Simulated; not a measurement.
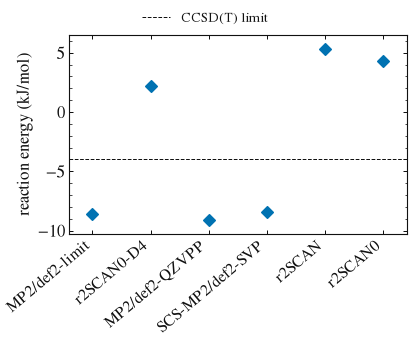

Electronic reaction energy of C₄H₁₀O (COC(C)C) + HfNH₂Cl₂F ([NH2][Hf]([F])([Cl])[Cl]) → C₃H₈Cl₂FHfN (CC(C)[NH][Hf]([F])([Cl])[Cl]) + CH₄O (CO) (SMILES in brackets) at several levels (functionals in def2-TZVPP unless a basis is named), isolated molecules at PBE0-D4 triple-zeta geometries, minima by their frequencies, no zero-point or thermal terms. The line is frozen-core CCSD(T) at the basis limit (MP2 extrapolated from triple and quadruple zeta, plus CCSD(T) less MP2 in a smaller set). No dispersion term is added to r2SCAN and r2SCAN0. The distance of MP2/def2-QZVPP and SCS-MP2/def2-SVP to the limit includes basis error. Core potentials past Kr.

Question: What do zero-point energy and temperature add?

Answer: Zero-point change 2.1 kJ/mol; at 298.15 K and 1 bar the CCSD(T) limit plus thermal terms gives an enthalpy of reaction of −1.0 and a free energy of 1.6 kJ/mol (harmonic PBE0-D4 modes, ideal gas).

Question: Give the values.

Answer:
| level | kJ/mol | less CCSD(T) limit |
| --- | --- | --- |
| MP2/def2-limit | −8.6 | −4.6 |
| r2SCAN0-D4 | 2.2 | 6.1 |
| MP2/def2-QZVPP | −9.1 | −5.1 |
| SCS-MP2/def2-SVP | −8.4 | −4.5 |
| r2SCAN | 5.3 | 9.3 |
| r2SCAN0 | 4.3 | 8.2 |
| CCSD(T) limit | −4.0 | 0.0 |

Known limits of this run: outer-core shells are correlated without core-valence functions, which makes the correlated values less sure; spin-orbit coupling is left out, and with Hf it can shift these values; one conformer of each flexible molecule.
